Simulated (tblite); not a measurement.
Run report: C₄H₈NSi₃, geometry relaxation (part 1 of 4)

- system: C₄H₈NSi₃, multiplicity 2
- method: GFN2-xTB geometry optimisation, gas phase (tblite 0.8.0)

It belongs to a series of runs on one base structure; here: H removed from Si.

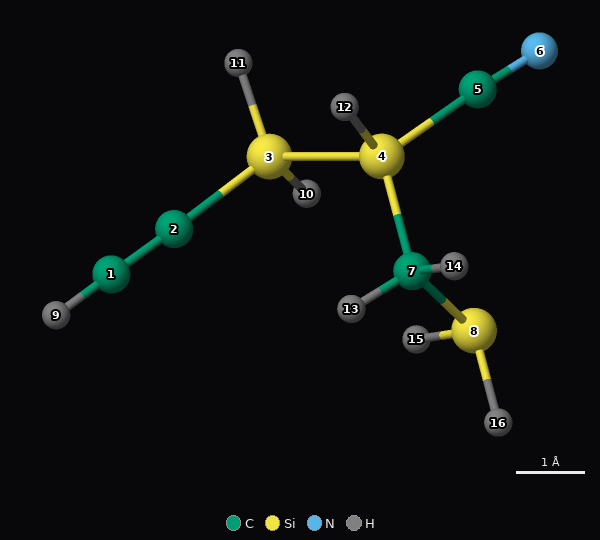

*The starting structure (ball-and-stick view, seen at a tilt; atoms are numbered from 1 in the order of the input).*

Bond lengths as drawn: C–C 1.21 Å, C–H 1.07 to 1.10 Å, C–N 1.17 Å, C–Si 1.84 to 1.87 Å, H–Si 1.47 to 1.51 Å and Si–Si 2.32 Å.

## Summary

```tsv
quantity	value
outcome	converged
total energy	−558.8591 eV
hardware	1 CPU thread, shared host
wall time	1.3 s
peak memory	0.18 GiB
```

## Input file
```
{"job": {"kind": "relax", "xc": "GFN2-xTB", "basis": "xTB"}, "charge": 0, "multiplicity": 2}
C      2.502300     1.444400     1.922800
C      2.152600     0.588300     1.150100
Si     1.647500    -0.763700    -0.032500
Si    -0.649100    -1.069800     0.122900
C     -1.097500    -2.348100    -1.161500
N     -1.396100    -3.103900    -2.000500
C     -1.601200     0.511300     0.012300
Si    -1.522400     1.152400    -1.711300
H      2.804300     2.210500     2.600500
H      1.992200    -0.369000    -1.419400
H      2.346400    -2.027900     0.283300
H     -0.926500    -1.645200     1.486800
H     -1.208600     1.249800     0.727800
H     -2.640500     0.332400     0.298700
H     -0.122700     1.427300    -2.085700
H     -2.288200     2.420100    -1.793400
```

The first line tells a small driver script what to run in tblite; the rest is the geometry in Å.

Launch command:
```bash
OMP_NUM_THREADS=1 python <driver script> task.json out
```

## Output
```
step      E/eV     max force
  0    -558.57203    2.430
  1    -558.52316    7.420
  2    -558.70438    0.642
  3    -558.72243    0.578
  4    -558.74028    1.482
  5    -558.76686    0.438
  6    -558.78453    0.665
  7    -558.80620    0.441
  8    -558.81260    0.220
  9    -558.81927    0.242
 10    -558.82295    0.272
 11    -558.82553    0.133
 12    -558.82771    0.129
 13    -558.83009    0.183
 14    -558.83182    0.171
 15    -558.83281    0.083
 16    -558.83349    0.058
 17    -558.83418    0.120
 18    -558.83481    0.112
 19    -558.83533    0.066
 20    -558.83585    0.061
 21    -558.83647    0.108
 22    -558.83709    0.114
 23    -558.83749    0.059
 24    -558.83771    0.037
 25    -558.83792    0.058
 26    -558.83826    0.100
 27    -558.83873    0.108
 28    -558.83921    0.067
 29    -558.83953    0.046
 30    -558.83977    0.046
 31    -558.84006    0.074
 32    -558.84050    0.077
 33    -558.84103    0.059
 34    -558.84146    0.051
 35    -558.84175    0.043
 36    -558.84200    0.051
 37    -558.84230    0.049
 38    -558.84265    0.050
 39    -558.84299    0.039
 40    -558.84323    0.037
 41    -558.84340    0.032
 42    -558.84358    0.033
 43    -558.84379    0.036
 44    -558.84404    0.045
 45    -558.84427    0.045
 46    -558.84444    0.041
 47    -558.84458    0.047
 48    -558.84472    0.043
 49    -558.84490    0.051
 50    -558.84512    0.049
 51    -558.84532    0.032
 52    -558.84550    0.033
 53    -558.84568    0.051
 54    -558.84596    0.071
 55    -558.84630    0.069
 56    -558.84656    0.037
 57    -558.84670    0.025
 58    -558.84678    0.025
 59    -558.84688    0.034
 60    -558.84704    0.043
 61    -558.84727    0.063
 62    -558.84753    0.066
 63    -558.84777    0.058
 64    -558.84798    0.030
 65    -558.84814    0.038
 66    -558.84830    0.048
 67    -558.84844    0.055
 68    -558.84873    0.060
 69    -558.84909    0.056
 70    -558.84951    0.070
 71    -558.84976    0.046
 72    -558.84988    0.037
 73    -558.84999    0.043
 74    -558.85010    0.039
 75    -558.85030    0.028
 76    -558.85038    0.029
 77    -558.85054    0.032
 78    -558.85065    0.031
 79    -558.85077    0.020
 80    -558.85082    0.015
 81    -558.85085    0.015
 82    -558.85088    0.016
 83    -558.85094    0.015
 84    -558.85099    0.017
 85    -558.85103    0.017
 86    -558.85105    0.011
 87    -558.85107    0.011
 88    -558.85109    0.012
 89    -558.85111    0.016
 90    -558.85115    0.021
 91    -558.85122    0.021
 92    -558.85128    0.017
 93    -558.85133    0.017
 94    -558.85137    0.018
 95    -558.85142    0.022
 96    -558.85151    0.029
 97    -558.85167    0.033
 98    -558.85184    0.033
 99    -558.85197    0.031
100    -558.85205    0.023
101    -558.85209    0.021
102    -558.85214    0.023
103    -558.85228    0.041
104    -558.85250    0.057
105    -558.85283    0.057
106    -558.85313    0.046
107    -558.85325    0.069
108    -558.85332    0.043
109    -558.85338    0.022
110    -558.85352    0.035
111    -558.85370    0.064
112    -558.85397    0.073
113    -558.85422    0.037
114    -558.85436    0.026
115    -558.85443    0.050
116    -558.85455    0.048
117    -558.85478    0.034
118    -558.85510    0.025
119    -558.85529    0.028
120    -558.85540    0.020
121    -558.85546    0.018
122    -558.85554    0.016
123    -558.85559    0.018
124    -558.85563    0.013
125    -558.85566    0.014
126    -558.85570    0.015
127    -558.85575    0.022
128    -558.85580    0.028
129    -558.85585    0.022
130    -558.85590    0.018
131    -558.85596    0.019
132    -558.85602    0.023
133    -558.85609    0.021
134    -558.85616    0.025
135    -558.85626    0.023
136    -558.85635    0.023
137    -558.85642    0.021
138    -558.85647    0.019
139    -558.85652    0.016
140    -558.85659    0.020
141    -558.85667    0.023
142    -558.85677    0.023
143    -558.85684    0.026
144    -558.85691    0.024
145    -558.85698    0.022
146    -558.85707    0.025
147    -558.85716    0.029
148    -558.85725    0.024
149    -558.85733    0.017
150    -558.85736    0.017
151    -558.85740    0.017
152    -558.85743    0.017
153    -558.85747    0.015
154    -558.85752    0.016
155    -558.85760    0.023
156    -558.85768    0.024
157    -558.85777    0.024
158    -558.85785    0.021
159    -558.85794    0.026
160    -558.85803    0.031
161    -558.85812    0.027
162    -558.85823    0.026
163    -558.85834    0.027
164    -558.85847    0.028
165    -558.85860    0.034
166    -558.85872    0.024
167    -558.85883    0.039
168    -558.85891    0.027
169    -558.85895    0.021
170    -558.85899    0.011
171    -558.85903    0.018
172    -558.85906    0.019
173    -558.85910    0.027
174    -558.85912    0.008
```

## Trajectory as extended XYZ (Å, eV, eV/Å), 50 of the 175 frames kept, from step=0 to step=174
```
16
Properties=species:S:1:pos:R:3:forces:R:3 step=0 energy=-558.57203
C     2.5023    1.4444    1.9228    0.0390   0.1650   0.1170
C     2.1526    0.5883    1.1501    0.0880  -0.1730  -0.1330
Si    1.6475   -0.7637   -0.0325   -0.0290   0.0190  -0.1660
Si   -0.6491   -1.0698    0.1229    1.0450  -1.0720   1.0760
C    -1.0975   -2.3481   -1.1615   -0.9660  -1.3080  -1.6790
N    -1.3961   -3.1039   -2.0005    0.7190   1.5130   1.7610
C    -1.6012    0.5113    0.0123   -0.8020   0.2970   0.9810
Si   -1.5224    1.1524   -1.7113    0.1270   1.2300  -1.1630
H     2.8043    2.2105    2.6005   -0.1600  -0.3570  -0.3100
H     1.9922   -0.3690   -1.4194    0.1350   0.0270   0.2710
H     2.3464   -2.0279    0.2833    0.0330   0.2840   0.0350
H    -0.9265   -1.6452    1.4868   -0.0780  -0.0830  -0.4620
H    -1.2086    1.2498    0.7278   -0.0420  -0.2130  -0.1640
H    -2.6405    0.3324    0.2987   -0.0040   0.0730   0.0330
H    -0.1227    1.4273   -2.0857   -0.1510  -0.1090  -0.0530
H    -2.2882    2.4201   -1.7934    0.0470  -0.2930  -0.1450
16
Properties=species:S:1:pos:R:3:forces:R:3 step=4 energy=-558.74028
C     2.4986    1.4405    1.9164   -0.4100  -1.0530  -0.9590
C     2.1614    0.5710    1.1360    0.4810   0.9770   0.8660
Si    1.6554   -0.7587   -0.0386   -0.0350  -0.1870  -0.1250
Si   -0.6067   -1.1053    0.1775   -0.0910   0.0290  -0.1740
C    -1.1286   -2.3310   -1.1580   -0.0360   0.2250   0.2450
N    -1.3818   -3.0905   -1.9802    0.0250   0.0640   0.0680
C    -1.6109    0.4954    0.0102   -0.4810   0.1970   0.5340
Si   -1.5158    1.2076   -1.7381    0.0580   0.0410   0.0280
H     2.7950    2.1926    2.5853    0.0090   0.0840   0.0780
H     2.0079   -0.3630   -1.4014    0.1520   0.1000  -0.0550
H     2.3555   -2.0036    0.2879    0.1780   0.0390   0.0640
H    -0.9397   -1.6727    1.4740   -0.1600  -0.3600   0.2530
H    -1.2093    1.2449    0.7289   -0.1780  -0.4160  -0.3650
H    -2.6688    0.3356    0.3119    0.5830   0.0520  -0.2100
H    -0.1189    1.4223   -2.0978    0.0610   0.0160  -0.1060
H    -2.3010    2.4240   -1.8130   -0.1560   0.1950  -0.1430
16
Properties=species:S:1:pos:R:3:forces:R:3 step=7 energy=-558.80620
C     2.4918    1.4263    1.9003    0.1340   0.3150   0.2780
C     2.1792    0.5635    1.1291   -0.0720  -0.2840  -0.2750
Si    1.6617   -0.7640   -0.0463   -0.0750  -0.0760  -0.0480
Si   -0.6044   -1.1074    0.1993   -0.2220   0.0310   0.1530
C    -1.1527   -2.3018   -1.1345    0.0260  -0.0400   0.0090
N    -1.3702   -3.0723   -1.9574   -0.0310   0.1040   0.0880
C    -1.6265    0.4858    0.0141    0.1180   0.0300  -0.1530
Si   -1.5098    1.2365   -1.7307   -0.0440   0.0500   0.0220
H     2.7858    2.1795    2.5744   -0.0200   0.0100   0.0060
H     2.0348   -0.3480   -1.3969    0.1000   0.0660  -0.0820
H     2.3825   -1.9858    0.2983    0.1860  -0.0780   0.0510
H    -0.9637   -1.7290    1.4898   -0.0250  -0.1140  -0.0730
H    -1.2211    1.2170    0.7112    0.0520   0.0940   0.1440
H    -2.6614    0.3379    0.3094   -0.0950  -0.0870  -0.0630
H    -0.1081    1.4221   -2.1171   -0.1030   0.0390  -0.0060
H    -2.3254    2.4486   -1.8419    0.0700  -0.0610  -0.0530
16
Properties=species:S:1:pos:R:3:forces:R:3 step=11 energy=-558.82553
C     2.4928    1.4232    1.8954   -0.0210  -0.0990  -0.0870
C     2.1896    0.5547    1.1180    0.0000   0.0650   0.0500
Si    1.6579   -0.7789   -0.0563    0.0670   0.0040   0.0410
Si   -0.6225   -1.1068    0.2277    0.1120   0.0130  -0.0330
C    -1.1596   -2.2883   -1.1149    0.0250  -0.0120   0.0340
N    -1.3721   -3.0546   -1.9412   -0.0660  -0.0140  -0.0430
C    -1.6253    0.4910    0.0079    0.0000   0.0430   0.1010
Si   -1.5118    1.2547   -1.7291   -0.0230  -0.0880  -0.0210
H     2.7795    2.1778    2.5727   -0.0190  -0.0240  -0.0290
H     2.0606   -0.3338   -1.4009   -0.0130  -0.0390   0.0710
H     2.4201   -1.9829    0.3082    0.0250   0.0490  -0.0330
H    -0.9817   -1.7747    1.4900   -0.0460  -0.0460   0.0080
H    -1.2227    1.2150    0.7207   -0.0460   0.0580   0.0540
H    -2.6655    0.3288    0.2948    0.0170   0.0140  -0.0770
H    -0.1179    1.4290   -2.1280   -0.0190   0.0500  -0.0160
H    -2.3290    2.4550   -1.8640    0.0060   0.0250  -0.0200
16
Properties=species:S:1:pos:R:3:forces:R:3 step=14 energy=-558.83182
C     2.4948    1.4185    1.8911    0.0390   0.1250   0.1100
C     2.1884    0.5542    1.1147   -0.0470  -0.1140  -0.0890
Si    1.6640   -0.7848   -0.0535    0.0300   0.0190   0.0340
Si   -0.6171   -1.1046    0.2339    0.0280  -0.0010  -0.0220
C    -1.1549   -2.2921   -1.1081   -0.0030   0.0170  -0.0110
N    -1.3850   -3.0480   -1.9402   -0.0330   0.0300   0.0290
C    -1.6204    0.5015    0.0182    0.0300  -0.0640   0.0000
Si   -1.5178    1.2456   -1.7320    0.0080  -0.0120   0.0670
H     2.7751    2.1755    2.5689   -0.0110  -0.0300  -0.0360
H     2.0664   -0.3357   -1.3941   -0.0130  -0.0310   0.0180
H     2.4389   -1.9789    0.3064    0.0290   0.0060  -0.0150
H    -0.9925   -1.7924    1.4860   -0.0120   0.0110  -0.0330
H    -1.2293    1.2286    0.7374   -0.0990  -0.0050  -0.0260
H    -2.6660    0.3258    0.2767    0.0420   0.0360   0.0240
H    -0.1284    1.4406   -2.1322    0.0260   0.0240  -0.0350
H    -2.3238    2.4552   -1.8724   -0.0130  -0.0120  -0.0150
16
Properties=species:S:1:pos:R:3:forces:R:3 step=18 energy=-558.83481
C     2.4947    1.4182    1.8901   -0.0310  -0.0630  -0.0570
C     2.1876    0.5517    1.1140    0.0290   0.0720   0.0810
Si    1.6704   -0.7884   -0.0491    0.0060  -0.0310  -0.0090
Si   -0.6092   -1.1056    0.2368    0.0060   0.0080   0.0020
C    -1.1546   -2.2868   -1.1051   -0.0060   0.0240  -0.0200
N    -1.3975   -3.0403   -1.9351   -0.0370  -0.0020  -0.0060
C    -1.6151    0.4968    0.0215   -0.0300   0.0310  -0.0030
Si   -1.5154    1.2447   -1.7249    0.0380   0.0180  -0.0310
H     2.7728    2.1745    2.5653    0.0150   0.0450   0.0290
H     2.0686   -0.3410   -1.3893   -0.0070  -0.0130  -0.0230
H     2.4554   -1.9763    0.3040    0.0270  -0.0190   0.0020
H    -1.0003   -1.8007    1.4781   -0.0010   0.0070   0.0060
H    -1.2482    1.2331    0.7413    0.0170   0.0020   0.0150
H    -2.6617    0.3276    0.2740   -0.0230  -0.0540   0.0130
H    -0.1305    1.4496   -2.1408    0.0050   0.0080  -0.0080
H    -2.3246    2.4517   -1.8798   -0.0100  -0.0330   0.0090
16
Properties=species:S:1:pos:R:3:forces:R:3 step=21 energy=-558.83647
C     2.4942    1.4204    1.8916    0.0240   0.0790   0.0690
C     2.1873    0.5523    1.1188   -0.0130  -0.0780  -0.0540
Si    1.6758   -0.7946   -0.0460    0.0460   0.0330   0.0240
Si   -0.6053   -1.1038    0.2366    0.0070   0.0290  -0.0170
C    -1.1540   -2.2807   -1.1084   -0.0290   0.0150  -0.0200
N    -1.4138   -3.0350   -1.9327   -0.0190   0.0130   0.0010
C    -1.6150    0.4986    0.0233   -0.0160   0.0050   0.0160
Si   -1.5082    1.2445   -1.7236   -0.0150  -0.0290  -0.0100
H     2.7735    2.1803    2.5663   -0.0150  -0.0250  -0.0330
H     2.0670   -0.3482   -1.3908   -0.0090  -0.0160   0.0120
H     2.4709   -1.9797    0.3024   -0.0030   0.0130   0.0020
H    -1.0041   -1.8014    1.4723   -0.0010  -0.0060   0.0310
H    -1.2590    1.2372    0.7465    0.0370  -0.0130   0.0060
H    -2.6610    0.3196    0.2743   -0.0140  -0.0410  -0.0190
H    -0.1304    1.4578   -2.1475    0.0610   0.0080  -0.0070
H    -2.3257    2.4418   -1.8819   -0.0410   0.0150  -0.0010
16
Properties=species:S:1:pos:R:3:forces:R:3 step=25 energy=-558.83792
C     2.4932    1.4230    1.8933   -0.0090  -0.0430  -0.0380
C     2.1904    0.5500    1.1229    0.0310   0.0350   0.0310
Si    1.6847   -0.7962   -0.0414   -0.0290  -0.0140  -0.0050
Si   -0.6006   -1.1005    0.2360    0.0050  -0.0160   0.0040
C    -1.1598   -2.2702   -1.1126   -0.0130   0.0110   0.0080
N    -1.4297   -3.0280   -1.9304   -0.0180   0.0200  -0.0070
C    -1.6168    0.4985    0.0249    0.0210  -0.0070  -0.0150
Si   -1.5026    1.2437   -1.7243    0.0040   0.0050  -0.0020
H     2.7724    2.1839    2.5642   -0.0040   0.0220   0.0120
H     2.0654   -0.3559   -1.3904    0.0060   0.0000   0.0040
H     2.4831   -1.9798    0.3023   -0.0040   0.0070   0.0110
H    -1.0063   -1.8024    1.4709    0.0210   0.0150  -0.0100
H    -1.2625    1.2362    0.7502    0.0020  -0.0140   0.0000
H    -2.6623    0.3073    0.2723    0.0180   0.0030  -0.0280
H    -0.1224    1.4646   -2.1527   -0.0280  -0.0020   0.0350
H    -2.3338    2.4347   -1.8843    0.0000  -0.0240  -0.0010
16
Properties=species:S:1:pos:R:3:forces:R:3 step=28 energy=-558.83921
C     2.4941    1.4246    1.8940   -0.0110  -0.0450  -0.0440
C     2.1996    0.5467    1.1260    0.0140   0.0550   0.0360
Si    1.6877   -0.7978   -0.0358    0.0010  -0.0340  -0.0250
Si   -0.5959   -1.1005    0.2354    0.0330  -0.0070  -0.0030
C    -1.1709   -2.2569   -1.1145   -0.0030  -0.0300  -0.0070
N    -1.4514   -3.0134   -1.9300   -0.0260   0.0130  -0.0250
C    -1.6111    0.4949    0.0233   -0.0110   0.0210  -0.0210
Si   -1.4996    1.2408   -1.7243    0.0220   0.0190  -0.0160
H     2.7680    2.1897    2.5616    0.0060   0.0300   0.0250
H     2.0654   -0.3638   -1.3868    0.0100   0.0150  -0.0100
H     2.4931   -1.9764    0.3061   -0.0090  -0.0130   0.0180
H    -1.0017   -1.7993    1.4678    0.0060  -0.0180   0.0400
H    -1.2640    1.2303    0.7540   -0.0150   0.0010  -0.0040
H    -2.6576    0.2960    0.2587    0.0040   0.0150   0.0090
H    -0.1192    1.4714   -2.1469   -0.0290   0.0040   0.0290
H    -2.3439    2.4224   -1.8876    0.0070  -0.0280  -0.0020
```

Hardware used: one thread of Arm Neoverse V2. The machine was shared with other jobs.
